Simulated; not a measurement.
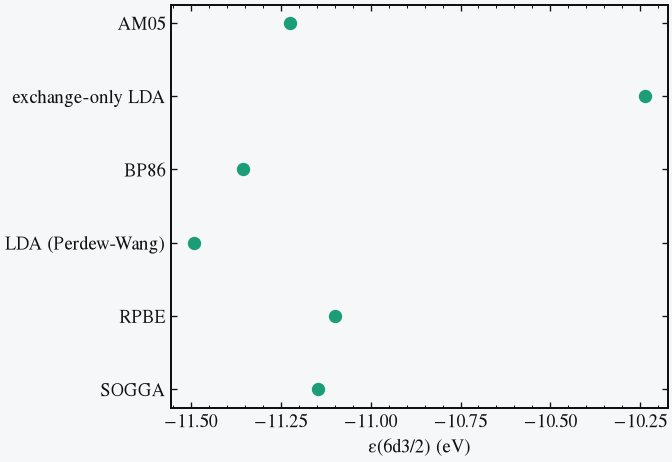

The dubnium ion Db⁺; electrons: [Rn] 5f14 6d2 7s2 (6d3/2: 2). All runs are Dirac and spherical, computed with the in-house radial solver. The plot shows the eigenvalue (eV) of the 6d3/2 orbital by 6 methods.

**Rank the methods.**

The deepest is LDA (Perdew-Wang) (−11.5) and the shallowest exchange-only LDA (−10.2), a spread of 1.26 eV. In order (eV): LDA (Perdew-Wang) (−11.5), BP86 (−11.4), AM05 (−11.2), SOGGA (−11.1), RPBE (−11.1), exchange-only LDA (−10.2).

Run times: 6 timed runs behind this took 0.19 to 0.2 s of wall time each (median 0.2 s), on one thread (processor not recorded).
